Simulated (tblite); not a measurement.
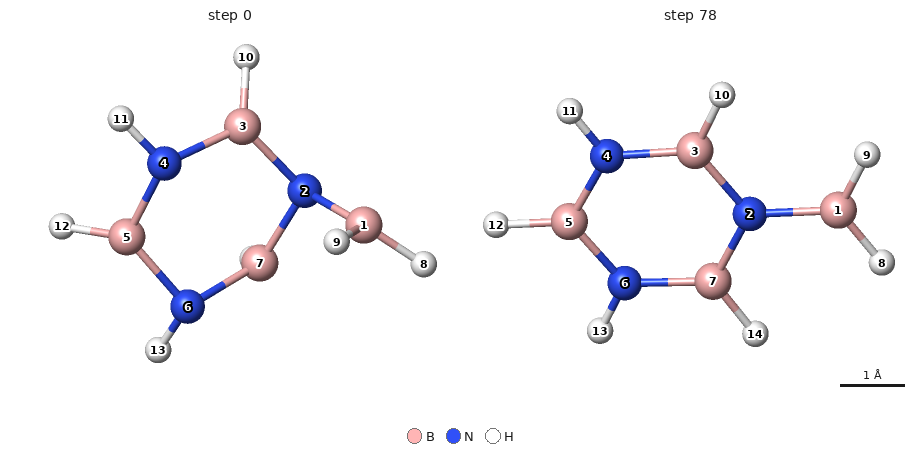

The structure of B$_{4}$N$_{3}$H$_{7}$ before (left) and after (right) a relaxation, at one scale.

A ball-and-stick model, seen from a free direction.

These are results of tblite, GFN2-xTB geometry optimisation, gas phase, not measurements. 

Summarise the run.

Over 78 geometry steps the energy falls by 87.1 kcal/mol. The largest move after the best rigid fit is that of H9, 1.96 Å. By element the largest moves are H 1.96 Å, N 0.76 Å, B 0.62 Å. Among the contacts that change: N6–B7 1.532 → 1.412 Å, B1–N2 1.526 → 1.418 Å, B3–N4 1.518 → 1.412 Å, N2–B3 1.529 → 1.445 Å. Among the angles between lasting bonds that change: B5–N6–B7 106.4° → 123.5°, B1–N2–B7 109.5° → 120.7°, B1–N2–B3 111.6° → 120.7°. Cost: 0.37 s on 1 thread of Arm Neoverse V1, on a shared host.
